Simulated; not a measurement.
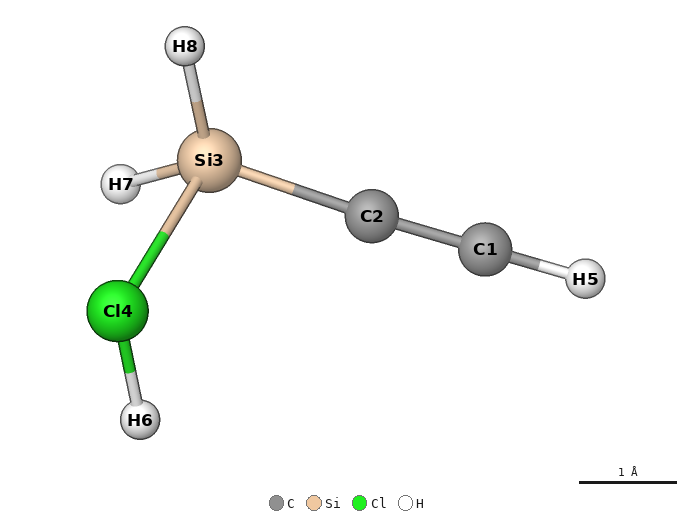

State: charge +1, singlet. The geometry was computed by an optimisation with PBE-D4/def2-SVP. No frequency run is at hand to confirm it as a minimum.

Which atoms are bonded, and how long are the bonds?

| bond | length (Å) |
| --- | --- |
| C1–C2 | 1.231 |
| C1–H5 | 1.088 |
| C2–Si3 | 1.784 |
| Si3–Cl4 | 2.395 |
| Si3–H7 | 1.489 |
| Si3–H8 | 1.488 |
| Cl4–H6 | 1.315 |

Timing: the calculation behind this (8 atoms in its input) took 37 s on 2 threads of Intel Xeon Platinum 8488C. The host was shared, and the program was a development build.
